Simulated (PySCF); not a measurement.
**C5H12GeOS: NMR shielding calculation**

System: C5H12GeOS.
Method: GIAO B3LYP/pcSseg-1 NMR shielding, non-relativistic, IEF-PCM benzene (PySCF 2.14.0).

The geometry comes from this level: GFN2-xTB. Figures and captions count atoms from 1; the log counts them from 0 in places.

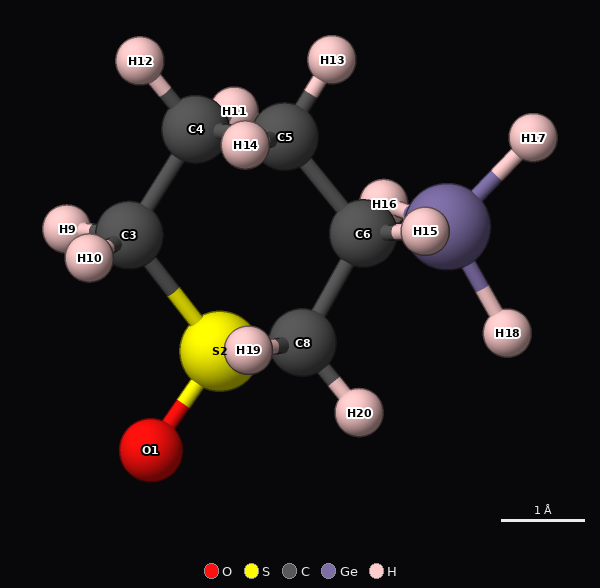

The input geometry (ball-and-stick view, seen at a tilt; atoms are numbered from 1 in the order of the input). Sticks mark near contacts. Bond lengths as drawn: C–C 1.51 to 1.53 Å, C–Ge 1.99 Å, C–H 1.09 to 1.10 Å, C–S 1.83 to 1.85 Å, Ge–H 1.49 to 1.50 Å and O–S 1.46 Å.

### The input
```
{"job": {"xc": "B3LYP", "basis": "pcSseg-1", "solvent": "benzene", "kind": "nmr", "pop": true}, "charge": 0, "multiplicity": 1}
O     -1.035223    -2.570148    -1.522114
S     -0.406469    -1.287269    -1.206871
C     -1.772078    -0.201454    -0.603643
C     -1.215529     1.100200    -0.062937
C     -0.286803     0.882495     1.127282
C      0.866580    -0.065964     0.809944
Ge     2.070025     0.577018    -0.645008
C      0.355715    -1.442772     0.452401
H     -2.423297    -0.031193    -1.460559
H     -2.322527    -0.765151     0.148618
H     -0.670271     1.615096    -0.858895
H     -2.041936     1.749600     0.240079
H      0.117555     1.848438     1.442472
H     -0.862538     0.477008     1.966057
H      1.490045    -0.145117     1.710764
H      1.431235     1.062113    -1.903731
H      2.893387     1.720314    -0.127042
H      3.019207    -0.514286    -1.015376
H     -0.381493    -1.835499     1.153001
H      1.169268    -2.162748     0.352521
```

The first line tells a small driver script what to run in PySCF; the rest is the geometry in Å.

Launched with:
```bash
OMP_NUM_THREADS=1 python <driver script> task.json out
```

### The program's output
```
coarse grid: 74480 points
cycle   1  E = -2747.7012252198  dE =  5.717e-01  |g| = 1.304e+00  |ddm| = 4.278e+00
cycle   2  E = -2746.9562065865  dE =  7.450e-01  |g| = 2.275e+00  |ddm| = 4.118e+00
cycle   3  E = -2747.8606795455  dE = -9.045e-01  |g| = 5.584e-01  |ddm| = 3.715e+00
cycle   4  E = -2747.9165269243  dE = -5.585e-02  |g| = 1.223e-01  |ddm| = 5.977e-01
cycle   5  E = -2747.9188652221  dE = -2.338e-03  |g| = 4.507e-02  |ddm| = 1.551e-01
cycle   6  E = -2747.9193542856  dE = -4.891e-04  |g| = 1.149e-02  |ddm| = 5.576e-02
cycle   7  E = -2747.9193794131  dE = -2.513e-05  |g| = 2.432e-03  |ddm| = 1.237e-02
cycle   8  E = -2747.9193807955  dE = -1.382e-06  |g| = 6.813e-04  |ddm| = 3.782e-03
final grid: 156496 points
cycle   9  E = -2747.9194319010  dE = -8.638e-08  |g| = 9.804e-04  |ddm| = 3.873e-03
cycle  10  E = -2747.9194316302  dE =  2.708e-07  |g| = 1.438e-03  |ddm| = 2.343e-03
cycle  11  E = -2747.9194321318  dE = -5.016e-07  |g| = 1.209e-04  |ddm| = 1.420e-03
cycle  12  E = -2747.9194321345  dE = -2.772e-09  |g| = 2.940e-05  |ddm| = 1.533e-04
cycle  13  E = -2747.9194321347  dE = -1.637e-10  |g| = 8.879e-06  |ddm| = 4.077e-05
```

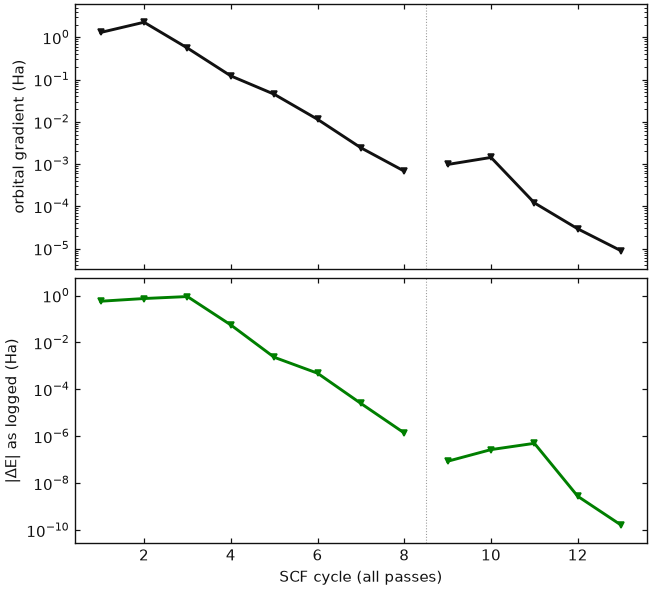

Convergence of the self-consistent field: orbital gradient and size of the energy change against the SCF cycle. The dotted line marks the change from a coarse to the final integration grid. The first 8 cycles use a coarse grid, the final grid takes over at cycle 9, and the field converges after 13 cycles in all.

```
converged SCF energy = -2747.9194321347

GIAO shielding tensors (ppm)
atom      isotropic    diamagn.    paramagn.     s11        s22        s33       span
  0 O      270.926     395.513    -124.587     91.766    292.766    428.247    336.481
  1 S      168.871    1052.240    -883.369     -5.749     51.696    460.665    466.414
  2 C      114.202     252.831    -138.629     78.344    110.574    153.688     75.344
  3 C      153.556     248.779     -95.223    143.128    153.828    163.713     20.585
  4 C      148.010     246.331     -98.321    139.791    147.011    157.228     17.437
  5 C      154.475     249.938     -95.463    143.536    152.883    167.006     23.470
  6 Ge    1542.492    2754.254   -1211.762   1447.586   1526.621   1653.270    205.683
  7 C      113.159     253.062    -139.902     84.236    114.971    140.272     56.036
  8 H       28.374      29.996      -1.622     25.344     27.074     32.704      7.360
  9 H       29.197      31.461      -2.264     26.624     27.615     33.351      6.727
 10 H       29.627      31.067      -1.440     26.152     29.352     33.378      7.226
 11 H       29.736      28.865       0.871     24.393     27.507     37.308     12.915
 12 H       29.902      30.635      -0.733     25.583     28.248     35.876     10.293
 13 H       30.007      31.020      -1.013     25.884     27.769     36.368     10.484
 14 H       29.650      31.156      -1.506     25.648     26.914     36.388     10.740
 15 H       27.636      29.003      -1.367     20.390     24.862     37.657     17.267
 16 H       28.510      29.394      -0.884     21.672     22.951     40.907     19.235
 17 H       28.511      29.567      -1.057     21.818     23.825     39.889     18.071
 18 H       29.042      32.032      -2.991     26.652     27.173     33.300      6.649
 19 H       28.310      31.479      -3.168     25.101     27.508     32.323      7.222
```

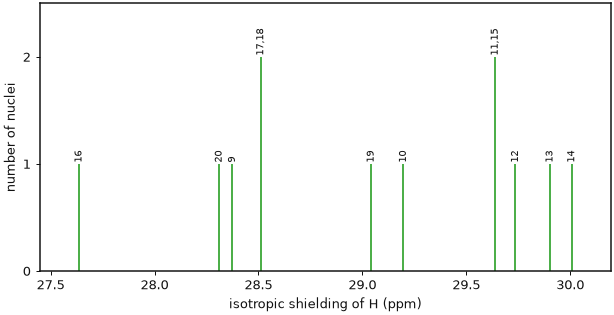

Isotropic shieldings of the hydrogen nuclei in this fixed geometry, labelled by atom number; shielding grows to the right, so chemical shift grows to the left. The least shielded is H16 (27.6 ppm), the most shielded H14 (30.0 ppm).

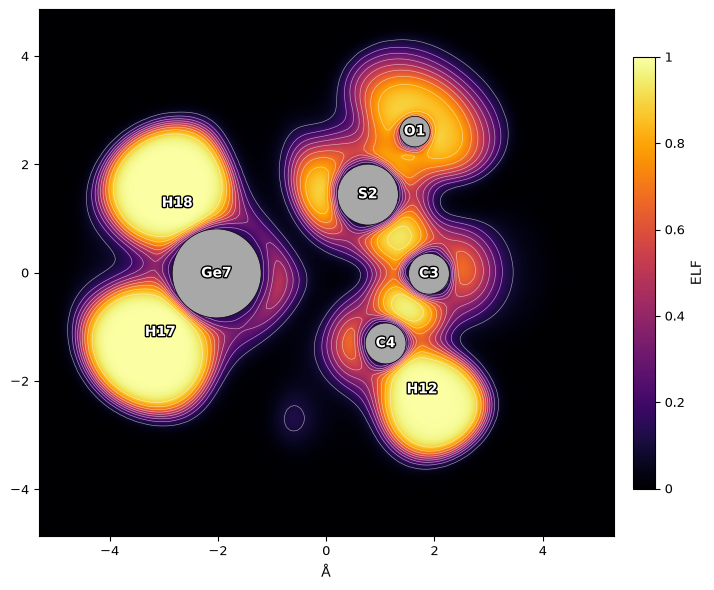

ELF on the plane of atoms S2, C3 and C4. Grey discs, where drawn, cover atomic cores. The section cuts through O, S, C, Ge and H sites. S–O (1.46 Å): the ELF peaks at about 0.80 between the atoms (a shared but strongly polarised pair). C–C (1.52 Å): the ELF peaks at about 0.95 between the atoms, which marks a covalent bond. Ge–H (1.50 Å): the ELF climbs to about 1 towards the hydrogen.

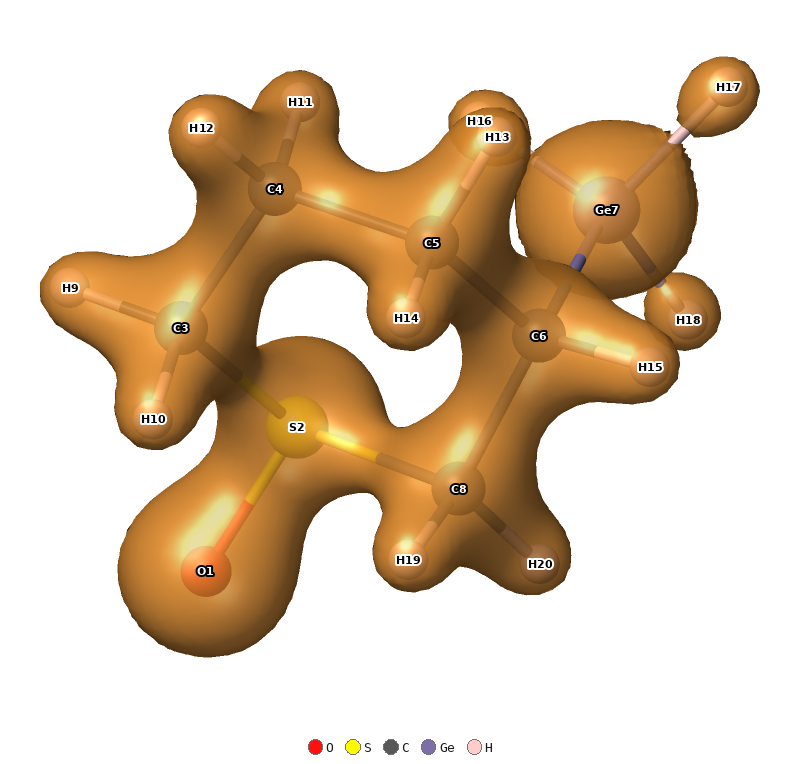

Isosurface of the electron density at 1 e/Å³ (orange), seen at a tilt. At this value the surface falls into five separate pieces. It is pinched off along the C–Ge (1.99 Å) contacts. On the grid the lowest density along these lines, outside the cores, is 1.9 e/Å³ (S–O, 1.46 Å), 1.7 e/Å³ (C–C, 1.51 Å), 1.3 e/Å³ (C–S, 1.83 Å) and 0.82 e/Å³ (C–Ge, 1.99 Å).

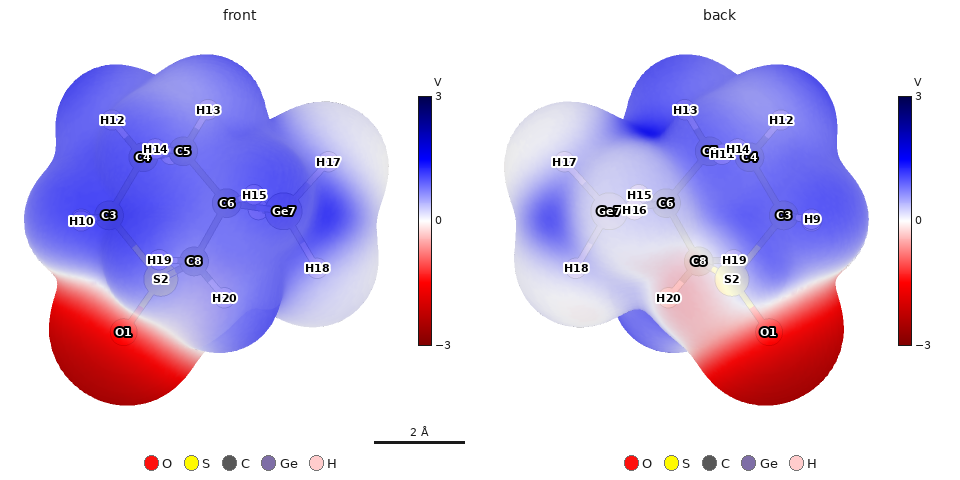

The electrostatic potential painted on the density surface at 0.002 e/bohr³, seen face on and from behind; the colour scale runs from red (negative) to blue (positive). Its dipole moment is 4.67 D.

### Key numbers

```json
{"quantity": "outcome", "value": "converged"}
{"quantity": "total energy", "value": "−2747.919432 hartree"}
{"quantity": "HOMO", "value": "−6.36 eV"}
{"quantity": "LUMO", "value": "0.26 eV"}
{"quantity": "dipole moment", "value": "4.67 D"}
{"quantity": "isotropic shielding, O", "value": "270.9 ppm"}
{"quantity": "isotropic shielding, S", "value": "168.9 ppm"}
{"quantity": "isotropic shielding, C", "value": "113.2 to 154.5 ppm"}
{"quantity": "isotropic shielding, Ge", "value": "1542.5 ppm"}
{"quantity": "isotropic shielding, H", "value": "27.6 to 30.0 ppm"}
{"quantity": "hardware", "value": "1 CPU thread, shared host"}
{"quantity": "wall time", "value": "53 s"}
{"quantity": "peak memory", "value": "1.2 GiB"}
```

### Notes

Spin–orbit coupling is left out, which matters for the heavy atoms.

Hardware: one thread of Intel Xeon 6985P-C. The machine was shared with other jobs.
